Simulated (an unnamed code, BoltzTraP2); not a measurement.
# RbZnBr3 (invented, started as perovskite): band edges, effective masses and transport

How do electrons and holes move in RbZnBr3 (invented, started as perovskite)? Find the band edges, their curvature and the transport coefficients against doping.

Main program and level: unnamed code; DFT PBEsol, scalar-relativistic, plane waves, PAW.

## 1. Set-up

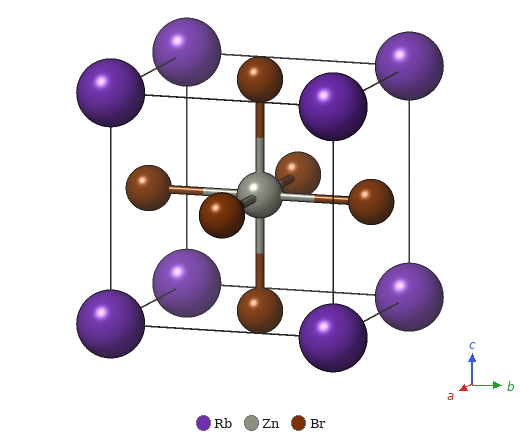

The starting structure, seen slightly off an axis (rubidium purple, zinc grey, bromine brown). Some periodic images of atoms are drawn too.

## 2. A first look on a coarse mesh

A coarse mesh with broad smearing shows cheaply whether there is a gap and how far the cell is from rest. The later settings follow from it.

The input, input.yaml:

```yaml
crystal:
  lattice:
    - [5.4, 0.0, 0.0]
    - [0.0, 5.4, 0.0]
    - [0.0, 0.0, 5.4]
  atoms:
    - { symbol: Rb, position: [0.0, 0.0, 0.0] }
    - { symbol: Zn, position: [0.5, 0.5, 0.5] }
    - { symbol: Br, position: [0.5, 0.5, 0.0] }
    - { symbol: Br, position: [0.5, 0.0, 0.5] }
    - { symbol: Br, position: [0.0, 0.5, 0.5] }
kpoints:
  mp_grid: { grid: [4, 4, 4] }
hamiltonian:
  xc: pbesol
scf:
  occupations: { method: gaussian, width: 0.1 }
output:
  forces: true
  stress: true
  eigenvalues: true
```

Launch:

```bash
dft run input.yaml --threads 4 --pin off --max-ram 9216MiB --backend cpu --events-out ev --progress --plain --runs-dir out
```

Numbers of over 12 decimals in the logs are rounded to 6 here.

Output:

```text
Engine: dft, x86_64-unknown-linux-gnu
Pseudopotentials: kind: paw
Pseudopotential: Rb, paw, valence charge 9, recommended cutoff 420 eV (normal), Rb.paw
Pseudopotential: Zn, paw, valence charge 12, recommended cutoff 420 eV (normal), Zn.paw
Pseudopotential: Br, paw, valence charge 7, recommended cutoff 420 eV (normal), Br.paw
Functional definition: PBEsol
  exchange = pbesol_x
  correlation = pbesol_c
Crystal: 5 atoms, lattice volume = 157.464 Å³
Basis set: ecut = 420 eV, 3071 PW (Γ), exchange–correlation on 80×80×80 points (8 copies of the dense FFT grid, shifted against one another)
Bands: 26, of which v1, the nominal top of the filled ones, is band 21 counted from 1 (20 counted from 0)
Symmetry: 48 space group operations
Space group: Pm-3m (ITA 221), of the structure as read, at distance tolerance 5.4e-5 Å
k-points: 10 of 64
Non-local potential: Rb, projectors of the file, l = 0: 3, l = 1: 2, l = 2: 2
Non-local potential: Zn, projectors of the file, l = 0: 2, l = 1: 2, l = 2: 3, l = 3: 1
Non-local potential: Br, projectors of the file, l = 0: 2, l = 1: 2, l = 2: 2
PAW form: soft (Blöchl's): semilocal exchange-correlation on the pseudo side does not see the compensation charge
PAW frozen core: Rb, regenerated for the run's functional, and the local potential with it (the file was generated under x = pbe(κ = 0.804, μ = 0.219515), c = pbe(β = 0.066725))
PAW frozen core: Zn, regenerated for the run's functional, and the local potential with it (the file was generated under x = pbe(κ = 0.804, μ = 0.219515), c = pbe(β = 0.066725))
PAW frozen core: Br, regenerated for the run's functional, and the local potential with it (the file was generated under x = pbe(κ = 0.804, μ = 0.219515), c = pbe(β = 0.066725))
PAW one-centre angular grid: Rb, 110 points (default); XC on 64 Gauss nodes
PAW one-centre angular grid: Zn, 590 points (default); XC on 64 Gauss nodes
PAW one-centre angular grid: Br, 110 points (default); XC on 64 Gauss nodes
Initial density: superposition of atomic densities (neutral atoms: chi_scale 0, normalization atom), corrected by the library's trained network
Initial wavefunctions: pseudopotential atomic-orbital guess
Functional: x = pbesol(κ = 0.804, μ = 0.123457), c = pbesol(β = 0.046)
SCF iter   1: F=—  HF=-14712.915759 eV  |F-HF|=—  |Δ(HF+E_count)|=         —  Δρ=2.52e-3  dr2=1.47e-2  ethr=1.77e-3  ⟨swp⟩=9.7  Hψ=1420  notcnv=0
preconditioner: auto → Resta (q_TF=auto, 2.189 Å⁻¹)  ε∞=3.7  [insulator: Δε(μ)=1.382 eV  Ē_g=11.400 eV  σ=0.100 eV  W_gap=0.89  n_scr=26 (ndim 8)  ℏωp=18.7 eV  f_vac=0.030  D(μ)=0.81/eV (n_scr^D=0)  ε∞_Penn≈3.7]
SCF iter   2: F=—  HF=-14712.912636 eV  |F-HF|=—  |Δ(HF+E_count)|=   3.12e-3  Δρ=1.16e-3  dr2=3.47e-3  ethr=3.51e-5  ⟨swp⟩=2.0  Hψ=481  notcnv=0
SCF iter   3: F=—  HF=-14712.912493 eV  |F-HF|=—  |Δ(HF+E_count)|=   1.44e-4  Δρ=6.08e-4  dr2=3.75e-4  ethr=8.25e-6  ⟨swp⟩=2.2  Hψ=404  notcnv=0
SCF iter   4: F=—  HF=-14712.912351 eV  |F-HF|=—  |Δ(HF+E_count)|=   1.42e-4  Δρ=2.00e-4  dr2=4.78e-5  ethr=8.92e-7  ⟨swp⟩=2.0  Hψ=351  notcnv=0
SCF iter   5: F=—  HF=-14712.912364 eV  |F-HF|=—  |Δ(HF+E_count)|=   1.36e-5  Δρ=5.11e-5  dr2=8.52e-6  ethr=1.14e-7  ⟨swp⟩=2.5  Hψ=481  notcnv=0
SCF iter   6: F=—  HF=-14712.912368 eV  |F-HF|=—  |Δ(HF+E_count)|=   3.50e-6  Δρ=1.52e-5  dr2=6.26e-7  ethr=2.03e-8  ⟨swp⟩=2.1  Hψ=352  notcnv=0
SCF iter   7: F=-14712.912368 eV  HF=-14712.912368 eV  |F-HF|=8.45e-9  |Δ(HF+E_count)|=   4.05e-7  Δρ=3.56e-6  dr2=2.89e-8  ethr=2.38e-10  ⟨swp⟩=10.3  Hψ=1395  notcnv=0
SCF 1 converged in 7 iterations: F = -14712.912368 eV  dr2 = 2.89e-8
  greatest PAW one-centre occupation: 0.987 electrons in one spin orbital (limit 2), on the Zn atom at site 1 (counted from 0), in its partial waves of l = 2
SCF converged after 7 iterations
Free energy (F): -14712.912368 eV
Harris-Foulkes:  -14712.912368 eV  (|F-HF|=8.45e-9)
Internal energy: -14712.908251 eV  (E = F + TS)
E sigma→0 (E₀):  -14712.910310 eV
Entropy (-TS):   -0.004118 eV (-0.824 meV/atom)
Fermi energy:    2.629454 eV
--- Per-component energies (eV) ---
  E_band       = -162.428472
  E_kinetic    = 720.346272
  E_local      = -3476.333216  (includes V_loc(G=0)·N_el)
  E_nonlocal   = 1005.468088
  E_hartree    = 1281.037582
  E_xc         = -1046.594632
  E_vxc        = -496.573335  (∫ρ·V_xc dr)
  E_paw        = -10973.421691  (= ΣΔE_a)
  E_vpaw       = -477.413521  (= ΣTr[D̂ρ^β])
  E_aug_tail   = -0.000350  (compensation charges beyond the density's cutoff)
  E_ewald      = -2224.608140
  E_core_change = 1.197837  (= ΣΔE_core)
  E_smearing   = -0.004118  (= −TS)
  E_closure    = -0.000000  (closes the sum)
  Σ components = -14712.912368   (vs F -14712.912368, Δ=0.00e0)
--- Forces (eV/Å), atoms counted from 1 ---
  atom   1  Rb    -0.00000000     0.00000000     0.00000000
  atom   2  Zn     0.00000000     0.00000000     0.00000000
  atom   3  Br     0.00000000     0.00000000     0.00000000
  atom   4  Br     0.00000000     0.00000000    -0.00000000
  atom   5  Br    -0.00000000    -0.00000000    -0.00000000
  max |Σ_I F_I| component: 3.04e-29 eV/Å
--- Stress (GPa, compression-positive) ---
       -2.835132       0.000000      -0.000000
        0.000000      -2.835132       0.000000
        0.000000       0.000000      -2.835132
  P = ⅓ Tr σ = -2.8351 GPa (-28.351 kbar)
--- Band table (eV; the first three rows and the last of 10) ---
  k-point 0: bands = [... 17 lower, 1.8048, 2.1020, 2.1020, 2.1020, 2.5115, 6.9837, 8.5090, 8.5090, ... 1 higher]
  k-point 1: bands = [... 17 lower, 1.6925, 1.6925, 2.0008, 2.0008, 3.9858, 7.7256, 8.9078, 9.1538, ... 1 higher]
  k-point 2: bands = [... 17 lower, 1.5452, 1.5741, 1.9286, 1.9286, 5.4909, 8.8023, 9.1477, 9.4015, ... 1 higher]
  k-point 9: bands = [... 17 lower, 2.2020, 2.5395, 2.5395, 2.5395, 7.4958, 7.4958, 7.4958, 8.2274, ... 1 higher]
```

Run time: 0.73 s. Hardware: 4 threads of Intel Xeon Platinum 8488C (Sapphire Rapids), shared host; peak memory 0.5 GiB; 2.3 s of CPU time.

Reading the cycles: dr2 is the Hartree energy of the density residual (eV), the measure of convergence; HF is the Harris–Foulkes estimate of the energy, which meets the free energy F at convergence.

Numbers from this step:

```yaml
free_energy: -14712.9124 eV
energy_at_zero_smearing: -14712.9103 eV
smearing_term_ts: 0.004118 eV
pressure: -2.835 GPa
energy_per_atom: -2942.5821 eV
volume_per_atom: 31.49 Å³
gap_on_the_ground_state_mesh: 0 eV
```

The cell starts stretched (-2.8 GPa), and the mesh shows no gap.

## 3. Relaxing the structure, smearing width 0.1 eV

Gaps and masses hang on the geometry, which is therefore relaxed at this level first.

input.yaml: that of step 2 with these lines changed.

```diff
@@ -12,3 +12,3 @@
 kpoints:
-  mp_grid: { grid: [4, 4, 4] }
+  mp_grid: { grid: [8, 8, 8] }
 hamiltonian:
@@ -21 +21,10 @@
   eigenvalues: true
+  write_density: true
+  write_potential: true
+  elf: true
+  volumetric_format: npy
+relax:
+  adjacent_minimum: "off"
+  f_tol: 0.005
+  max_steps: 80
+  cell: { stress_tol: 0.05 }
```

Output:

```text
[...]
Crystal: 5 atoms, lattice volume = 157.464 Å³
Basis set: ecut = 420 eV, 3071 PW (Γ), exchange–correlation on 80×80×80 points (8 copies of the dense FFT grid, shifted against one another)
Bands: 26, of which v1, the nominal top of the filled ones, is band 21 counted from 1 (20 counted from 0)
Symmetry: 48 space group operations
[...]
k-points: 35 of 512
[...]
SCF iter   1: F=—  HF=-14712.914318 eV  |F-HF|=—  |Δ(HF+E_count)|=         —  Δρ=2.28e-3  dr2=1.09e-2  ethr=1.77e-3  ⟨swp⟩=9.7  Hψ=5069  notcnv=0
[...]
SCF iter   7: F=-14712.912456 eV  HF=-14712.912456 eV  |F-HF|=1.98e-9  |Δ(HF+E_count)|=   2.48e-7  Δρ=3.40e-6  dr2=1.89e-8  ethr=2.38e-10  ⟨swp⟩=14.8  Hψ=7961  notcnv=0
SCF 1 converged in 7 iterations: F = -14712.912456 eV  dr2 = 1.89e-8
[...]
relax step   1: F+E_penalty+E_count = -14712.91245634 eV  Δ(F+E_penalty+E_count) = +0.000e0 eV  max|allowed force component| = 4.727e-29 eV/Å  Δτ_max = 0.0000 Å  P = -2.878 GPa  Ω = 157.464 Å³  (7 SCF iters, dr2 threshold 1.00e-7 eV, accepted)
Crystal: 5 atoms, lattice volume = 146.596 Å³
Basis set: ecut = 420 eV, 2897 PW (Γ), exchange–correlation on 80×80×80 points (8 copies of the dense FFT grid, shifted against one another)
[...]
iter 1 solved again at ethr=2.12e-5 eV; its pass at ethr=3.10e-3 eV (dr2=8.89e-3 eV) is discarded
[...]
SCF iter   6: F=-14713.058966 eV  HF=-14713.058966 eV  |F-HF|=8.59e-8  |Δ(HF+E_count)|=   1.73e-6  Δρ=8.09e-6  dr2=8.15e-8  ethr=1.19e-9  ⟨swp⟩=13.6  Hψ=9366  notcnv=0
SCF 2 converged in 6 iterations: F = -14713.058966 eV  dr2 = 8.15e-8
relax step   2: F+E_penalty+E_count = -14713.05896640 eV  Δ(F+E_penalty+E_count) = -1.465e-1 eV  max|allowed force component| = 3.387e-29 eV/Å  Δτ_max = 0.0000 Å  P = -1.275 GPa  Ω = 146.596 Å³  energy of the carried Pulay correction = +1.471e-3 eV  (6 SCF iters, dr2 threshold 5.00e-7 eV, accepted)
Crystal: 5 atoms, lattice volume = 138.977 Å³
Basis set: ecut = 420 eV, 2721 PW (Γ), exchange–correlation on 80×80×80 points (8 copies of the dense FFT grid, shifted against one another)
[...]
SCF iter   6: F=-14713.083392 eV  HF=-14713.083392 eV  |F-HF|=2.89e-8  |Δ(HF+E_count)|=   7.82e-7  Δρ=5.37e-6  dr2=3.18e-8  ethr=1.19e-9  ⟨swp⟩=12.8  Hψ=9146  notcnv=0
SCF 3 converged in 6 iterations: F = -14713.083392 eV  dr2 = 3.18e-8
relax step   3: F+E_penalty+E_count = -14713.08339230 eV  Δ(F+E_penalty+E_count) = -2.443e-2 eV  max|allowed force component| = 7.720e-29 eV/Å  Δτ_max = 0.0000 Å  P = +0.382 GPa  Ω = 138.977 Å³  energy of the carried Pulay correction = +2.567e-3 eV  (6 SCF iters, dr2 threshold 5.00e-7 eV, accepted)
[...]
relax step   4: F+E_penalty+E_count = -14713.08496270 eV  Δ(F+E_penalty+E_count) = -1.570e-3 eV  max|allowed force component| = 3.618e-29 eV/Å  Δτ_max = 0.0000 Å  P = -0.032 GPa  Ω = 140.663 Å³  energy of the carried Pulay correction = +2.320e-3 eV  (5 SCF iters, dr2 threshold 3.65e-7 eV, accepted)
Basis set: ecut = 420 eV, 2777 PW (Γ), exchange–correlation on 72×72×72 points (8 copies of the dense FFT grid, shifted against one another)
[...]
SCF iter   6: F=-14713.082397 eV  HF=-14713.082397 eV  |F-HF|=1.09e-11  |Δ(HF+E_count)|=  4.53e-10  Δρ=1.09e-7  dr2=2.18e-11  ethr=1.00e-12  ⟨swp⟩=8.2  Hψ=5670  notcnv=0
SCF 5 converged in 6 iterations: F = -14713.082397 eV  dr2 = 2.18e-11
relax step   5: F+E_penalty+E_count = -14713.08239670 eV  Δ(F+E_penalty+E_count) = +2.566e-3 eV  max|allowed force component| = 3.750e-29 eV/Å  Δτ_max = 0.0000 Å  P = -0.028 GPa  Ω = 140.663 Å³  stress off target by 2.85e-2 GPa  SCF on the basis re-selected at this cell (its energy is not comparable with the rows above)  (6 SCF iters)
basis re-selected at this cell: Δ(F+E_penalty+E_count) = +2.566e-3 eV, ΔP = +0.003 GPa vs the last step (what re-selecting the basis moved, of the pressure what is left beyond the Pulay correction that the steps carried, after the strain that the cell walked since its last selection, with what the two solves' SCF thresholds leave and, on support functions, any second-order correction that the steps lacked; it is no measure of the basis error at this ecutwfc). The dense FFT grid was sized anew with the basis: this SCF ran on 36×36×36 points, the steps before it on 40×40×40, so part of this shift can come from that change (see relax.cell in the input reference). [rest of the remark cut]
SCF converged after 6 iterations
Free energy (F): -14713.082397 eV
[...]
Internal energy: -14713.082008 eV  (E = F + TS)
E sigma→0 (E₀):  -14713.082202 eV
Entropy (-TS):   -0.000389 eV (-0.078 meV/atom)
Fermi energy:    3.810709 eV
[...]
--- Stress (GPa, compression-positive) ---
       -0.028491       0.000000       0.000000
        0.000000      -0.028491      -0.000000
        0.000000      -0.000000      -0.028491
  P = ⅓ Tr σ = -0.0285 GPa (-0.285 kbar)
--- Band table (eV; the first three rows and the last of 35) ---
  k-point 0: bands = [... 17 lower, 2.7696, 3.1742, 3.1742, 3.1742, 3.8278, 8.2136, 9.4351, 9.4351, ... 1 higher]
  k-point 1: bands = [... 17 lower, 2.7340, 2.7795, 3.1315, 3.1315, 4.3838, 8.4515, 9.5666, 9.6418, ... 1 higher]
  k-point 2: bands = [... 17 lower, 2.6379, 2.6379, 3.0394, 3.0394, 5.3676, 9.0702, 9.9230, 10.1926, ... 1 higher]
  k-point 34: bands = [... 17 lower, 3.4178, 3.6721, 3.6721, 3.6721, 8.7030, 8.7030, 8.7030, 9.3363, ... 1 higher]
--- Relaxed structure (4 steps of the walk, 4 accepted, 1 SCFs on fresh bases) ---
  F+E_penalty+E_count = -14713.08239670 eV   max|allowed force component| = 3.750e-29 eV/Å   (the final SCF, on the basis selected at the relaxed cell)
  cell:  # Å, volume = 140.6632 Å³
    - [5.200681, 0, 0]
    - [0, 5.200681, 0]
    - [0, 0, 5.200681]
  atoms:
    - { symbol: Rb, position: [0, 0, 0] }
    - { symbol: Zn, position: [0.500000, 0.500000, 0.500000] }
    - { symbol: Br, position: [0.500000, 0.500000, 0] }
    - { symbol: Br, position: [0.500000, 0, 0.500000] }
    - { symbol: Br, position: [0, 0.500000, 0.500000] }
```

Elapsed: 9.1 s, on 4 threads; peak memory 0.59 GiB.

The steps of the relaxation:

```csv
step,energy less that of the first step (eV),largest force component (eV/Å),pressure (GPa),volume (Å³)
1,0.0000,0.0000,-2.88,157.46
2,-0.1465,0.0000,-1.27,146.60
3,-0.1709,0.0000,0.38,138.98
4,-0.1725,0.0000,-0.03,140.66
5*,-0.1699,0.0000,-0.03,140.66
```

Relaxation steps marked * repeat the geometry before them on a plane-wave basis chosen anew for their cell, so energy and pressure can jump there.

The run keeps the 48 symmetry operations that it works with, so distortions that break them were not tested.

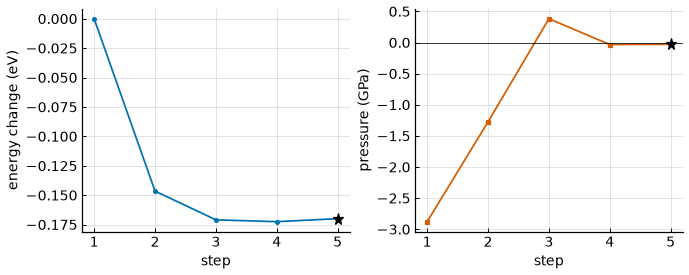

Energy and pressure along the relaxation. Stars mark steps on a basis chosen anew.

```csv
"conventional cell, symmetrised",before,after,change
a (Å),5.400,5.201,-3.7 %
b (Å),5.400,5.201,-3.7 %
c (Å),5.400,5.201,-3.7 %
volume (Å³/atom),31.49,28.13,-10.7 %
```

This step gave:

```
free energy                         : -14713.0824 eV
energy at zero smearing             : -14713.0822 eV
pressure                            : -0.02849 GPa
energy per atom                     : -2942.6164 eV
volume per atom                     : 28.13 Å³
VBM k                               : -0.5, -0.5, -0.5
CBM k                               : 0, 0, 0
gap on the ground-state mesh        : 0.1556 eV
direct gap on the ground-state mesh : 0.6536 eV
```

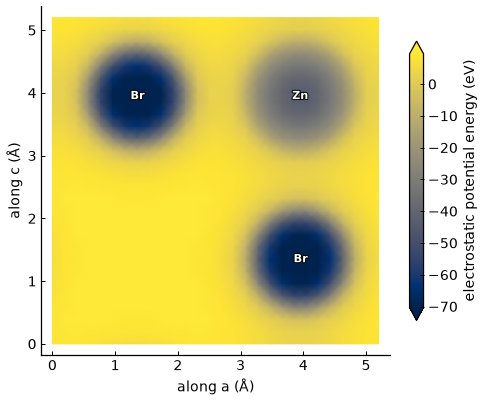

Electrostatic potential energy in the ac plane at fractional y = 0.500, with atoms of Zn and Br within 0.2 Å of it. With pseudopotentials it is smooth inside the atoms' cores, unlike the true potential. The map starts off the cell's origin, so that atoms lie inside it.

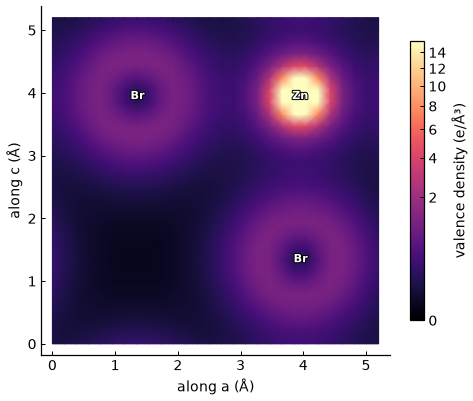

Valence density in the ac plane at fractional y = 0.500, with atoms of Zn and Br within 0.2 Å of it. It is the smooth field of the valence electrons, not physical close to the nuclei. The map starts off the cell's origin, so that atoms lie inside it. The colour scale is stretched toward low values.

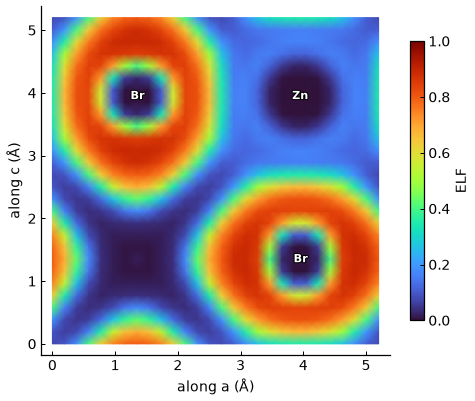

ELF in the ac plane at fractional y = 0.500, with atoms of Zn and Br within 0.2 Å of it. It is the smooth field of the valence electrons, not physical close to the nuclei. The map starts off the cell's origin, so that atoms lie inside it.

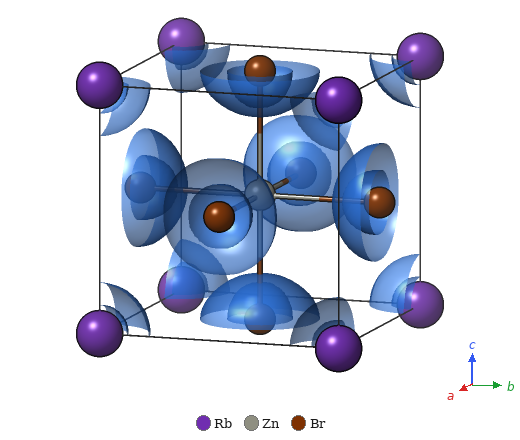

Surface of ELF = 0.82.

The relaxation ends with a pressure of -0.03 GPa.

## 4. Relaxing the structure, smearing width 0.01 eV

This relaxation starts from the cell in which the run before ended, with a plane-wave basis chosen for that cell.

input.yaml, the sections that differ from step 3:

```yaml
crystal:
  lattice:
    - [5.2006808633, 0.0, 0.0]
    - [0.0, 5.2006808633, 0.0]
    - [0.0, 0.0, 5.2006808633]
  atoms:
    - { symbol: Rb, position: [0.0, 0.0, 0.0] }
    - { symbol: Zn, position: [0.5, 0.5, 0.5] }
    - { symbol: Br, position: [0.5, 0.5, 0.0] }
    - { symbol: Br, position: [0.5, 0.0, 0.5] }
    - { symbol: Br, position: [0.0, 0.5, 0.5] }
scf:
  occupations: { method: gaussian, width: 0.01 }
output:
  forces: true
  stress: true
  eigenvalues: true
# kpoints, hamiltonian, relax: as in step 3
```

Output:

```text
[...]
Crystal: 5 atoms, lattice volume = 140.663 Å³
Basis set: ecut = 420 eV, 2777 PW (Γ), exchange–correlation on 72×72×72 points (8 copies of the dense FFT grid, shifted against one another)
Bands: 26, of which v1, the nominal top of the filled ones, is band 21 counted from 1 (20 counted from 0)
Symmetry: 48 space group operations
[...]
k-points: 35 of 512
[...]
--- Relaxed structure (1 steps of the walk, 1 accepted, 1 SCFs on fresh bases) ---
[...]
cell:  # Å, volume = 140.6632 Å³
    - [5.2006808633, 0.0, 0.0]
    - [0.0, 5.2006808633, 0.0]
    - [0.0, 0.0, 5.2006808633]
  atoms:
    - { symbol: Rb, position: [0.0, 0.0, 0.0] }
    - { symbol: Zn, position: [0.5, 0.5, 0.5] }
    - { symbol: Br, position: [0.5, 0.5, 0.0] }
    - { symbol: Br, position: [0.5, 0.0, 0.5] }
    - { symbol: Br, position: [0.0, 0.5, 0.5] }
[key lines of the parts left out:]
SCF converged after 5 iterations
Free energy (F): -14713.082275 eV
Fermi energy:    3.749592 eV
P = ⅓ Tr σ = -0.0322 GPa (-0.322 kbar)
```

Run time: 3 s. Hardware: 4 threads; peak memory 0.57 GiB; 11 s of CPU time.

Little changed from the start: no atom moved by 0.005 Å and no cell edge by 0.1 %.

This step gave:

* free energy: -14713.0823 eV
* pressure: -0.03215 GPa
* energy per atom: -2942.6165 eV
* gap on the ground-state mesh: 0.1531 eV
* direct gap on the ground-state mesh: 0.6514 eV

For the gap on the ground-state mesh, step 3 gave 0.156 eV; this run, with smearing width 0.01 eV, gives 0.153 eV.

## 5. Tight relaxation

The runs that follow take small differences, which need a base closer to rest than an ordinary relaxation gives.

input.yaml: that of step 4 with these lines changed.

```diff
@@ -23,4 +23,4 @@
   adjacent_minimum: "off"
-  f_tol: 0.005
-  max_steps: 80
-  cell: { stress_tol: 0.05 }
+  f_tol: 0.001
+  max_steps: 60
+  cell: { stress_tol: 0.01 }
```

Output:

```text
[...]
Crystal: 5 atoms, lattice volume = 140.663 Å³
Basis set: ecut = 420 eV, 2777 PW (Γ), exchange–correlation on 72×72×72 points (8 copies of the dense FFT grid, shifted against one another)
Bands: 26, of which v1, the nominal top of the filled ones, is band 21 counted from 1 (20 counted from 0)
Symmetry: 48 space group operations
[...]
k-points: 35 of 512
[...]
--- Relaxed structure (2 steps of the walk, 2 accepted, 1 SCFs on fresh bases) ---
[...]
cell:  # Å, volume = 140.5574 Å³
    - [5.199376, 0.0, 0]
    - [0.0, 5.199376, 0]
    - [0, 0, 5.199376]
  atoms:
    - { symbol: Rb, position: [0, 0, 0] }
    - { symbol: Zn, position: [0.5, 0.5, 0.5] }
    - { symbol: Br, position: [0.5, 0.5, 0] }
    - { symbol: Br, position: [0.5, 0, 0.5] }
    - { symbol: Br, position: [0, 0.5, 0.5] }
[key lines of the parts left out:]
SCF converged after 5 iterations
Free energy (F): -14713.082292 eV
Fermi energy:    3.758351 eV
P = ⅓ Tr σ = -0.0070 GPa (-0.070 kbar)
```

The job ended after 4.7 s (4 threads; peak memory 0.57 GiB).

Little changed from the start: no atom moved by 0.005 Å and no cell edge by 0.1 %.

This step gave:

* pressure: -0.007037 GPa
* volume per atom: 28.11 Å³
* gap on the ground-state mesh: 0.1546 eV
* direct gap on the ground-state mesh: 0.6532 eV

(Continued in part 2 of 3.)

[Launcher and loader lines and one remark on files are left out of these logs.]

[Logs are printed without paths, hosts, clocks, repeated set-up lines and the standing remarks that a program may print on its own settings, such as how far it seeks lower states.]

[Hosts, paths, dates, database ids (printed as entryN), source tags and the programs' standing remarks are cut or masked in the printed files.]
